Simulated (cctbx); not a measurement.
# Structure factors of Si: free atoms against the crystal

Si in the cubic space group Fd3̄m; a = 5.431 Å. Static structure factors of the conventional cell, from a PBE density from GPAW (a 700 eV cutoff and 8 × 8 × 8 k-points), are set against those of free spherical atoms at the same places.

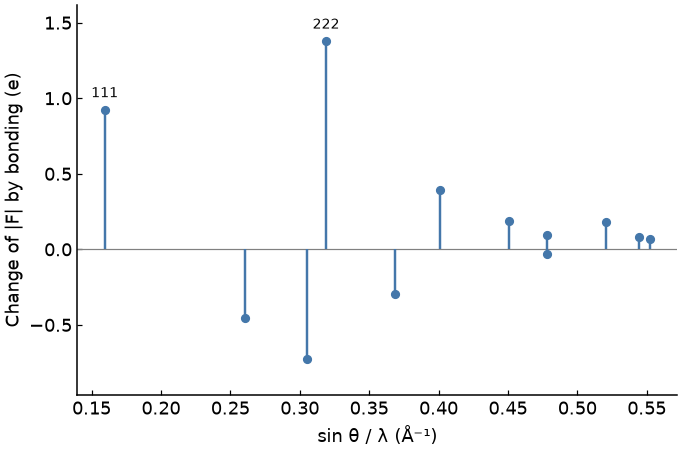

The largest change is on 222, which superposed free atoms leave at 0.00 e and the crystal lifts to 1.38 e. Past 0.37 Å⁻¹ no reflection shown changes by more than 0.39 e. The outer electrons, which bonding moves, are spread out in space, so they scatter to low angles; the compact cores rule the rest.

| reflection | d (Å) | free atoms (e) | crystal (e) | change (e) |
| --- | --- | --- | --- | --- |
| 111 | 3.135 | 59.77 | 60.70 | 0.924 |
| 220 | 1.920 | 69.74 | 69.28 | −0.453 |
| 311 | 1.637 | 46.16 | 45.44 | −0.725 |
| 222 | 1.568 | 0.00 | 1.38 | 1.378 |
| 400 | 1.358 | 59.97 | 59.68 | −0.293 |
| 331 | 1.246 | 40.56 | 40.95 | 0.389 |
| 422 | 1.109 | 53.52 | 53.70 | 0.184 |
| 333 | 1.045 | 36.36 | 36.33 | −0.034 |

Unless a measurement is named, the values are calculated.

Wall times in the study that this comes from, which may hold more runs than are used here (Si), on shared hosts:

| program | run | level | atoms | k-mesh | cutoff | hardware | wall time |
| --- | --- | --- | --- | --- | --- | --- | --- |
| GPAW | SCF and density | PBE | 2 | 8×8×8 | 700 eV | 4 MPI ranks of Arm Neoverse V1 | 5.5 s |
| cctbx | structure factors | – | – | – | – | 1 thread of Arm Neoverse V1 | 0.28 s |

Each time is that of one step. Some steps read the files of earlier runs, which need not all be listed here.
